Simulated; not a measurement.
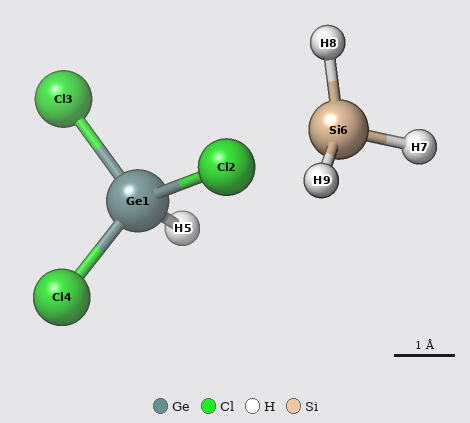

Figure 1. The structure as given in the input (ball-and-stick view, seen at a tilt; atoms are numbered from 1 in the order of the input). Sticks mark near contacts.

Run report: GeSiH4Cl3, molecular dynamics (part 1 of 5)

- system: GeSiH4Cl3, multiplicity 2
- method: UKS PBE/def2-SVP

It belongs to a series of runs on one base structure; here: dynamics from the highest image of the converged band. Figures and captions count atoms from 1; the log counts them from 0 in places.

Input:
```yaml
crystal:
  periodic: [false, false, false]
  atoms:
    - { symbol: Ge, position_ang: [0.009101, 0.01495, 0.002831] }
    - { symbol: Cl, position_ang: [0.039243, 0.067674, 2.29246] }
    - { symbol: Cl, position_ang: [2.042836, 0.000628, -0.767132] }
    - { symbol: Cl, position_ang: [-1.020112, 1.768903, -0.767551] }
    - { symbol: H, position_ang: [-0.726646, -1.259586, -0.501383] }
    - { symbol: Si, position_ang: [-0.006206, -0.010711, 4.993284] }
    - { symbol: H, position_ang: [-0.783156, -1.220848, 5.427099] }
    - { symbol: H, position_ang: [1.429046, -0.079857, 5.428781] }
    - { symbol: H, position_ang: [-0.666205, 1.265546, 5.42901] }
magnetization:
  spin_polarized: true
  initial_magnetization: 1
basis:
  gaussian: { orbitals: def2-SVP }
hamiltonian:
  xc: pbe
md:
  timestep: 0.5
  n_steps: 200
  ensemble: nve
  temperature: 100.0
  initial_velocities: maxwell_boltzmann
  seed: 2114
```

Run on 4 threads of Arm Neoverse V2, 24 GiB of memory available, shared host.

Launched with:
```bash
dft run input.yaml --threads 4 --pin off --max-ram 5120MiB --backend cpu --events-out ev --progress --plain --runs-dir out
```

Log:
```
Engine: dft, aarch64-unknown-linux-gnu
Functional definition: PBE
  parameter kappa = 0.804
  parameter beta = 0.06672455060314922
  exchange = pbe_x(kappa = kappa, mu = beta*pi^2/3)
  correlation = pbe_c(beta = beta)
1364 factors; their error is unknown
mean field evaluation 1: about -101979.3329 eV, gradient 1.9e1 eV
mean field evaluation 2: about -101977.7511 eV, gradient 2.9e1 eV
mean field evaluation 4: about -101980.8444 eV, gradient 1.7e0 eV
mean field evaluation 8: about -101980.8706 eV, gradient 4.3e-2 eV
mean field evaluation 16: about -101980.7682 eV, gradient 5.0e-5 eV
mean field -101980.76821297 eV, -3747.7241067794 hartree, gradient 1.3e-5 eV, S^2 0.753495; 0 other end points of the search recorded, 0 dependent functions left out
the calculation of the forces begins
reference -101980.76825575 eV, -3747.7241083514 hartree; 51, 50 occupied and 73, 74 virtual orbitals, 1364 factors
md step     0: t =     0.00 fs  T =   100.0 K  F+E_penalty+E_count = -101980.76821297 eV  E_kin = 0.090482 eV  conserved = -101980.67773097 eV  (29 SCF iters)
these checks for a lower state are left out or cut short: starts, cluster_reference, orbital_swaps, neighbouring_geometries, increment
1364 factors; their error is unknown
mean field -101980.76754955 eV, -3747.7240823988 hartree, gradient 2.5e-5 eV, S^2 0.753502; 0 other end points of the search recorded, 0 dependent functions left out
the calculation of the forces begins
reference -101980.76759231 eV, -3747.7240839704 hartree; 51, 50 occupied and 73, 74 virtual orbitals, 1364 factors
md step     1: t =     0.50 fs  T =    99.3 K  F+E_penalty+E_count = -101980.76754955 eV  E_kin = 0.089823 eV  conserved = -101980.67772667 eV  (26 SCF iters)
[... from here on the SCF iterations and repeated set-up lines of each step are left out, up to the last step ...]
md step     2: t =     1.00 fs  T =    97.2 K  F+E_penalty+E_count = -101980.76562688 eV  E_kin = 0.087917 eV  conserved = -101980.67771020 eV  (26 SCF iters)
md step     3: t =     1.50 fs  T =    94.0 K  F+E_penalty+E_count = -101980.76271159 eV  E_kin = 0.085028 eV  conserved = -101980.67768372 eV  (26 SCF iters)
md step     4: t =     2.00 fs  T =    90.2 K  F+E_penalty+E_count = -101980.75922648 eV  E_kin = 0.081575 eV  conserved = -101980.67765138 eV  (26 SCF iters)
md step     5: t =     2.50 fs  T =    86.3 K  F+E_penalty+E_count = -101980.75568500 eV  E_kin = 0.078066 eV  conserved = -101980.67761869 eV  (26 SCF iters)
md step     6: t =     3.00 fs  T =    82.9 K  F+E_penalty+E_count = -101980.75260410 eV  E_kin = 0.075013 eV  conserved = -101980.67759158 eV  (26 SCF iters)
md step     7: t =     3.50 fs  T =    80.5 K  F+E_penalty+E_count = -101980.75041160 eV  E_kin = 0.072837 eV  conserved = -101980.67757510 eV  (25 SCF iters)
md step     8: t =     4.00 fs  T =    79.3 K  F+E_penalty+E_count = -101980.74936716 eV  E_kin = 0.071795 eV  conserved = -101980.67757233 eV  (25 SCF iters)
md step     9: t =     4.50 fs  T =    79.5 K  F+E_penalty+E_count = -101980.74951445 eV  E_kin = 0.071931 eV  conserved = -101980.67758363 eV  (26 SCF iters)
md step    10: t =     5.00 fs  T =    80.8 K  F+E_penalty+E_count = -101980.75067546 eV  E_kin = 0.073069 eV  conserved = -101980.67760656 eV  (26 SCF iters)
md step    11: t =     5.50 fs  T =    82.7 K  F+E_penalty+E_count = -101980.75248827 eV  E_kin = 0.074852 eV  conserved = -101980.67763651 eV  (26 SCF iters)
md step    12: t =     6.00 fs  T =    84.9 K  F+E_penalty+E_count = -101980.75447889 eV  E_kin = 0.076811 eV  conserved = -101980.67766773 eV  (26 SCF iters)
md step    13: t =     6.50 fs  T =    86.7 K  F+E_penalty+E_count = -101980.75615100 eV  E_kin = 0.078456 eV  conserved = -101980.67769461 eV  (27 SCF iters)
md step    14: t =     7.00 fs  T =    87.7 K  F+E_penalty+E_count = -101980.75707439 eV  E_kin = 0.079362 eV  conserved = -101980.67771271 eV  (27 SCF iters)
md step    15: t =     7.50 fs  T =    87.6 K  F+E_penalty+E_count = -101980.75695532 eV  E_kin = 0.079236 eV  conserved = -101980.67771932 eV  (27 SCF iters)
md step    16: t =     8.00 fs  T =    86.2 K  F+E_penalty+E_count = -101980.75567934 eV  E_kin = 0.077964 eV  conserved = -101980.67771497 eV  (27 SCF iters)
md step    17: t =     8.50 fs  T =    83.6 K  F+E_penalty+E_count = -101980.75331648 eV  E_kin = 0.075617 eV  conserved = -101980.67769941 eV  (27 SCF iters)
md step    18: t =     9.00 fs  T =    80.0 K  F+E_penalty+E_count = -101980.75010595 eV  E_kin = 0.072429 eV  conserved = -101980.67767691 eV  (27 SCF iters)
md step    19: t =     9.50 fs  T =    76.0 K  F+E_penalty+E_count = -101980.74640694 eV  E_kin = 0.068757 eV  conserved = -101980.67765041 eV  (27 SCF iters)
md step    20: t =    10.00 fs  T =    71.9 K  F+E_penalty+E_count = -101980.74264345 eV  E_kin = 0.065020 eV  conserved = -101980.67762325 eV  (26 SCF iters)
md step    21: t =    10.50 fs  T =    68.1 K  F+E_penalty+E_count = -101980.73924379 eV  E_kin = 0.061644 eV  conserved = -101980.67759979 eV  (30 SCF iters)
md step    22: t =    11.00 fs  T =    65.2 K  F+E_penalty+E_count = -101980.73658043 eV  E_kin = 0.058998 eV  conserved = -101980.67758271 eV  (26 SCF iters)
md step    23: t =    11.50 fs  T =    63.4 K  F+E_penalty+E_count = -101980.73492399 eV  E_kin = 0.057350 eV  conserved = -101980.67757418 eV  (27 SCF iters)
md step    24: t =    12.00 fs  T =    62.8 K  F+E_penalty+E_count = -101980.73440991 eV  E_kin = 0.056835 eV  conserved = -101980.67757512 eV  (26 SCF iters)
md step    25: t =    12.50 fs  T =    63.5 K  F+E_penalty+E_count = -101980.73502317 eV  E_kin = 0.057438 eV  conserved = -101980.67758533 eV  (27 SCF iters)
md step    26: t =    13.00 fs  T =    65.2 K  F+E_penalty+E_count = -101980.73660126 eV  E_kin = 0.058998 eV  conserved = -101980.67760354 eV  (27 SCF iters)
md step    27: t =    13.50 fs  T =    67.7 K  F+E_penalty+E_count = -101980.73885523 eV  E_kin = 0.061228 eV  conserved = -101980.67762742 eV  (26 SCF iters)
md step    28: t =    14.00 fs  T =    70.5 K  F+E_penalty+E_count = -101980.74140663 eV  E_kin = 0.063753 eV  conserved = -101980.67765327 eV  (26 SCF iters)
md step    29: t =    14.50 fs  T =    73.1 K  F+E_penalty+E_count = -101980.74383972 eV  E_kin = 0.066162 eV  conserved = -101980.67767799 eV  (27 SCF iters)
md step    30: t =    15.00 fs  T =    75.2 K  F+E_penalty+E_count = -101980.74575827 eV  E_kin = 0.068060 eV  conserved = -101980.67769783 eV  (26 SCF iters)
md step    31: t =    15.50 fs  T =    76.4 K  F+E_penalty+E_count = -101980.74684600 eV  E_kin = 0.069136 eV  conserved = -101980.67771001 eV  (26 SCF iters)
md step    32: t =    16.00 fs  T =    76.5 K  F+E_penalty+E_count = -101980.74691685 eV  E_kin = 0.069205 eV  conserved = -101980.67771178 eV  (26 SCF iters)
md step    33: t =    16.50 fs  T =    75.4 K  F+E_penalty+E_count = -101980.74595132 eV  E_kin = 0.068249 eV  conserved = -101980.67770225 eV  (26 SCF iters)
md step    34: t =    17.00 fs  T =    73.4 K  F+E_penalty+E_count = -101980.74410659 eV  E_kin = 0.066424 eV  conserved = -101980.67768253 eV  (26 SCF iters)
md step    35: t =    17.50 fs  T =    70.8 K  F+E_penalty+E_count = -101980.74169767 eV  E_kin = 0.064042 eV  conserved = -101980.67765608 eV  (26 SCF iters)
md step    36: t =    18.00 fs  T =    68.0 K  F+E_penalty+E_count = -101980.73914756 eV  E_kin = 0.061520 eV  conserved = -101980.67762708 eV  (26 SCF iters)
md step    37: t =    18.50 fs  T =    65.6 K  F+E_penalty+E_count = -101980.73691691 eV  E_kin = 0.059316 eV  conserved = -101980.67760087 eV  (26 SCF iters)
md step    38: t =    19.00 fs  T =    63.9 K  F+E_penalty+E_count = -101980.73542157 eV  E_kin = 0.057839 eV  conserved = -101980.67758217 eV  (26 SCF iters)
md step    39: t =    19.50 fs  T =    63.4 K  F+E_penalty+E_count = -101980.73495698 eV  E_kin = 0.057382 eV  conserved = -101980.67757452 eV  (26 SCF iters)
md step    40: t =    20.00 fs  T =    64.2 K  F+E_penalty+E_count = -101980.73564369 eV  E_kin = 0.058064 eV  conserved = -101980.67757926 eV  (25 SCF iters)
md step    41: t =    20.50 fs  T =    66.1 K  F+E_penalty+E_count = -101980.73740655 eV  E_kin = 0.059811 eV  conserved = -101980.67759533 eV  (26 SCF iters)
md step    42: t =    21.00 fs  T =    68.9 K  F+E_penalty+E_count = -101980.73999130 eV  E_kin = 0.062372 eV  conserved = -101980.67761955 eV  (26 SCF iters)
md step    43: t =    21.50 fs  T =    72.2 K  F+E_penalty+E_count = -101980.74301414 eV  E_kin = 0.065367 eV  conserved = -101980.67764738 eV  (26 SCF iters)
md step    44: t =    22.00 fs  T =    75.5 K  F+E_penalty+E_count = -101980.74603303 eV  E_kin = 0.068359 eV  conserved = -101980.67767390 eV  (30 SCF iters)
md step    45: t =    22.50 fs  T =    78.4 K  F+E_penalty+E_count = -101980.74862520 eV  E_kin = 0.070931 eV  conserved = -101980.67769468 eV  (27 SCF iters)
md step    46: t =    23.00 fs  T =    80.4 K  F+E_penalty+E_count = -101980.75045667 eV  E_kin = 0.072750 eV  conserved = -101980.67770667 eV  (27 SCF iters)
md step    47: t =    23.50 fs  T =    81.4 K  F+E_penalty+E_count = -101980.75133186 eV  E_kin = 0.073623 eV  conserved = -101980.67770896 eV  (27 SCF iters)
md step    48: t =    24.00 fs  T =    81.2 K  F+E_penalty+E_count = -101980.75121467 eV  E_kin = 0.073514 eV  conserved = -101980.67770084 eV  (27 SCF iters)
md step    49: t =    24.50 fs  T =    80.2 K  F+E_penalty+E_count = -101980.75022770 eV  E_kin = 0.072543 eV  conserved = -101980.67768478 eV  (28 SCF iters)
md step    50: t =    25.00 fs  T =    78.4 K  F+E_penalty+E_count = -101980.74862272 eV  E_kin = 0.070959 eV  conserved = -101980.67766387 eV  (27 SCF iters)
md step    51: t =    25.50 fs  T =    76.4 K  F+E_penalty+E_count = -101980.74673637 eV  E_kin = 0.069095 eV  conserved = -101980.67764089 eV  (27 SCF iters)
md step    52: t =    26.00 fs  T =    74.4 K  F+E_penalty+E_count = -101980.74493847 eV  E_kin = 0.067320 eV  conserved = -101980.67761872 eV  (27 SCF iters)
md step    53: t =    26.50 fs  T =    72.9 K  F+E_penalty+E_count = -101980.74357953 eV  E_kin = 0.065979 eV  conserved = -101980.67760082 eV  (27 SCF iters)
md step    54: t =    27.00 fs  T =    72.2 K  F+E_penalty+E_count = -101980.74294204 eV  E_kin = 0.065353 eV  conserved = -101980.67758954 eV  (28 SCF iters)
md step    55: t =    27.50 fs  T =    72.5 K  F+E_penalty+E_count = -101980.74320461 eV  E_kin = 0.065619 eV  conserved = -101980.67758602 eV  (28 SCF iters)
md step    56: t =    28.00 fs  T =    73.9 K  F+E_penalty+E_count = -101980.74442158 eV  E_kin = 0.066831 eV  conserved = -101980.67759075 eV  (26 SCF iters)
md step    57: t =    28.50 fs  T =    76.2 K  F+E_penalty+E_count = -101980.74651815 eV  E_kin = 0.068915 eV  conserved = -101980.67760273 eV  (26 SCF iters)
md step    58: t =    29.00 fs  T =    79.2 K  F+E_penalty+E_count = -101980.74930382 eV  E_kin = 0.071684 eV  conserved = -101980.67761985 eV  (27 SCF iters)
md step    59: t =    29.50 fs  T =    82.7 K  F+E_penalty+E_count = -101980.75250262 eV  E_kin = 0.074862 eV  conserved = -101980.67764028 eV  (27 SCF iters)
md step    60: t =    30.00 fs  T =    86.4 K  F+E_penalty+E_count = -101980.75579209 eV  E_kin = 0.078132 eV  conserved = -101980.67765993 eV  (27 SCF iters)
md step    61: t =    30.50 fs  T =    89.7 K  F+E_penalty+E_count = -101980.75885593 eV  E_kin = 0.081180 eV  conserved = -101980.67767613 eV  (27 SCF iters)
md step    62: t =    31.00 fs  T =    92.6 K  F+E_penalty+E_count = -101980.76143316 eV  E_kin = 0.083746 eV  conserved = -101980.67768674 eV  (26 SCF iters)
md step    63: t =    31.50 fs  T =    94.7 K  F+E_penalty+E_count = -101980.76336028 eV  E_kin = 0.085671 eV  conserved = -101980.67768930 eV  (27 SCF iters)
md step    64: t =    32.00 fs  T =    96.1 K  F+E_penalty+E_count = -101980.76460181 eV  E_kin = 0.086919 eV  conserved = -101980.67768330 eV  (26 SCF iters)
md step    65: t =    32.50 fs  T =    96.8 K  F+E_penalty+E_count = -101980.76525727 eV  E_kin = 0.087588 eV  conserved = -101980.67766974 eV  (27 SCF iters)
md step    66: t =    33.00 fs  T =    97.1 K  F+E_penalty+E_count = -101980.76554481 eV  E_kin = 0.087894 eV  conserved = -101980.67765108 eV  (28 SCF iters)
md step    67: t =    33.50 fs  T =    97.4 K  F+E_penalty+E_count = -101980.76576228 eV  E_kin = 0.088132 eV  conserved = -101980.67763067 eV  (30 SCF iters)
md step    68: t =    34.00 fs  T =    97.9 K  F+E_penalty+E_count = -101980.76623370 eV  E_kin = 0.088621 eV  conserved = -101980.67761238 eV  (26 SCF iters)
md step    69: t =    34.50 fs  T =    99.1 K  F+E_penalty+E_count = -101980.76725030 eV  E_kin = 0.089651 eV  conserved = -101980.67759907 eV  (26 SCF iters)
md step    70: t =    35.00 fs  T =   101.0 K  F+E_penalty+E_count = -101980.76902157 eV  E_kin = 0.091428 eV  conserved = -101980.67759320 eV  (26 SCF iters)
md step    71: t =    35.50 fs  T =   103.9 K  F+E_penalty+E_count = -101980.77164203 eV  E_kin = 0.094047 eV  conserved = -101980.67759519 eV  (26 SCF iters)
md step    72: t =    36.00 fs  T =   107.7 K  F+E_penalty+E_count = -101980.77508338 eV  E_kin = 0.097480 eV  conserved = -101980.67760380 eV  (26 SCF iters)
md step    73: t =    36.50 fs  T =   112.3 K  F+E_penalty+E_count = -101980.77921023 eV  E_kin = 0.101593 eV  conserved = -101980.67761704 eV  (26 SCF iters)
md step    74: t =    37.00 fs  T =   117.3 K  F+E_penalty+E_count = -101980.78381266 eV  E_kin = 0.106181 eV  conserved = -101980.67763214 eV  (26 SCF iters)
md step    75: t =    37.50 fs  T =   122.7 K  F+E_penalty+E_count = -101980.78864922 eV  E_kin = 0.111003 eV  conserved = -101980.67764648 eV  (26 SCF iters)
md step    76: t =    38.00 fs  T =   128.0 K  F+E_penalty+E_count = -101980.79348982 eV  E_kin = 0.115832 eV  conserved = -101980.67765768 eV  (26 SCF iters)
md step    77: t =    38.50 fs  T =   133.2 K  F+E_penalty+E_count = -101980.79815285 eV  E_kin = 0.120489 eV  conserved = -101980.67766409 eV  (27 SCF iters)
md step    78: t =    39.00 fs  T =   138.0 K  F+E_penalty+E_count = -101980.80253170 eV  E_kin = 0.124866 eV  conserved = -101980.67766586 eV  (27 SCF iters)
md step    79: t =    39.50 fs  T =   142.5 K  F+E_penalty+E_count = -101980.80660380 eV  E_kin = 0.128942 eV  conserved = -101980.67766155 eV  (27 SCF iters)
md step    80: t =    40.00 fs  T =   146.7 K  F+E_penalty+E_count = -101980.81043384 eV  E_kin = 0.132781 eV  conserved = -101980.67765257 eV  (28 SCF iters)
md step    81: t =    40.50 fs  T =   150.9 K  F+E_penalty+E_count = -101980.81415891 eV  E_kin = 0.136517 eV  conserved = -101980.67764148 eV  (27 SCF iters)
md step    82: t =    41.00 fs  T =   155.1 K  F+E_penalty+E_count = -101980.81796223 eV  E_kin = 0.140334 eV  conserved = -101980.67762846 eV  (27 SCF iters)
md step    83: t =    41.50 fs  T =   159.6 K  F+E_penalty+E_count = -101980.82204948 eV  E_kin = 0.144433 eV  conserved = -101980.67761659 eV  (27 SCF iters)
md step    84: t =    42.00 fs  T =   164.7 K  F+E_penalty+E_count = -101980.82661262 eV  E_kin = 0.149006 eV  conserved = -101980.67760699 eV  (27 SCF iters)
md step    85: t =    42.50 fs  T =   170.4 K  F+E_penalty+E_count = -101980.83180323 eV  E_kin = 0.154202 eV  conserved = -101980.67760149 eV  (28 SCF iters)
md step    86: t =    43.00 fs  T =   176.9 K  F+E_penalty+E_count = -101980.83770752 eV  E_kin = 0.160106 eV  conserved = -101980.67760109 eV  (27 SCF iters)
md step    87: t =    43.50 fs  T =   184.3 K  F+E_penalty+E_count = -101980.84433247 eV  E_kin = 0.166727 eV  conserved = -101980.67760574 eV  (28 SCF iters)
md step    88: t =    44.00 fs  T =   192.3 K  F+E_penalty+E_count = -101980.85160458 eV  E_kin = 0.173990 eV  conserved = -101980.67761481 eV  (28 SCF iters)
md step    89: t =    44.50 fs  T =   200.9 K  F+E_penalty+E_count = -101980.85938106 eV  E_kin = 0.181754 eV  conserved = -101980.67762685 eV  (28 SCF iters)
md step    90: t =    45.00 fs  T =   209.8 K  F+E_penalty+E_count = -101980.86747311 eV  E_kin = 0.189834 eV  conserved = -101980.67763917 eV  (30 SCF iters)
md step    91: t =    45.50 fs  T =   218.9 K  F+E_penalty+E_count = -101980.87568104 eV  E_kin = 0.198031 eV  conserved = -101980.67764985 eV  (27 SCF iters)
md step    92: t =    46.00 fs  T =   227.9 K  F+E_penalty+E_count = -101980.88383155 eV  E_kin = 0.206174 eV  conserved = -101980.67765758 eV  (27 SCF iters)
md step    93: t =    46.50 fs  T =   236.7 K  F+E_penalty+E_count = -101980.89181082 eV  E_kin = 0.214151 eV  conserved = -101980.67765976 eV  (28 SCF iters)
md step    94: t =    47.00 fs  T =   245.3 K  F+E_penalty+E_count = -101980.89959290 eV  E_kin = 0.221937 eV  conserved = -101980.67765575 eV  (27 SCF iters)
md step    95: t =    47.50 fs  T =   253.8 K  F+E_penalty+E_count = -101980.90724792 eV  E_kin = 0.229602 eV  conserved = -101980.67764636 eV  (28 SCF iters)
md step    96: t =    48.00 fs  T =   262.3 K  F+E_penalty+E_count = -101980.91493027 eV  E_kin = 0.237297 eV  conserved = -101980.67763365 eV  (27 SCF iters)
md step    97: t =    48.50 fs  T =   271.0 K  F+E_penalty+E_count = -101980.92284620 eV  E_kin = 0.245226 eV  conserved = -101980.67762047 eV  (27 SCF iters)
md step    98: t =    49.00 fs  T =   280.3 K  F+E_penalty+E_count = -101980.93120765 eV  E_kin = 0.253597 eV  conserved = -101980.67761065 eV  (27 SCF iters)
md step    99: t =    49.50 fs  T =   290.2 K  F+E_penalty+E_count = -101980.94017871 eV  E_kin = 0.262572 eV  conserved = -101980.67760624 eV  (28 SCF iters)
md step   100: t =    50.00 fs  T =   300.9 K  F+E_penalty+E_count = -101980.94983444 eV  E_kin = 0.272225 eV  conserved = -101980.67760914 eV  (27 SCF iters)
md step   101: t =    50.50 fs  T =   312.2 K  F+E_penalty+E_count = -101980.96013551 eV  E_kin = 0.282516 eV  conserved = -101980.67761927 eV  (27 SCF iters)
md step   102: t =    51.00 fs  T =   324.1 K  F+E_penalty+E_count = -101980.97093039 eV  E_kin = 0.293296 eV  conserved = -101980.67763470 eV  (27 SCF iters)
md step   103: t =    51.50 fs  T =   336.3 K  F+E_penalty+E_count = -101980.98198366 eV  E_kin = 0.304331 eV  conserved = -101980.67765252 eV  (27 SCF iters)
md step   104: t =    52.00 fs  T =   348.5 K  F+E_penalty+E_count = -101980.99302202 eV  E_kin = 0.315353 eV  conserved = -101980.67766934 eV  (28 SCF iters)
md step   105: t =    52.50 fs  T =   360.4 K  F+E_penalty+E_count = -101981.00378723 eV  E_kin = 0.326105 eV  conserved = -101980.67768233 eV  (27 SCF iters)
md step   106: t =    53.00 fs  T =   371.8 K  F+E_penalty+E_count = -101981.01408225 eV  E_kin = 0.336393 eV  conserved = -101980.67768943 eV  (27 SCF iters)
md step   107: t =    53.50 fs  T =   382.5 K  F+E_penalty+E_count = -101981.02380192 eV  E_kin = 0.346112 eV  conserved = -101980.67768993 eV  (27 SCF iters)
md step   108: t =    54.00 fs  T =   392.6 K  F+E_penalty+E_count = -101981.03294257 eV  E_kin = 0.355258 eV  conserved = -101980.67768503 eV  (27 SCF iters)
md step   109: t =    54.50 fs  T =   402.2 K  F+E_penalty+E_count = -101981.04159000 eV  E_kin = 0.363913 eV  conserved = -101980.67767693 eV  (27 SCF iters)
md step   110: t =    55.00 fs  T =   411.4 K  F+E_penalty+E_count = -101981.04989053 eV  E_kin = 0.372224 eV  conserved = -101980.67766680 eV  (28 SCF iters)
md step   111: t =    55.50 fs  T =   420.4 K  F+E_penalty+E_count = -101981.05801806 eV  E_kin = 0.380361 eV  conserved = -101980.67765748 eV  (27 SCF iters)
md step   112: t =    56.00 fs  T =   429.3 K  F+E_penalty+E_count = -101981.06613529 eV  E_kin = 0.388483 eV  conserved = -101980.67765206 eV  (27 SCF iters)
```

Run time: the PBE/def2-SVP dynamics run behind this (9 atoms in its input) took 6.2 min on 4 threads of Arm Neoverse V2. The machine was shared, so the time is rough. The program was a development build.
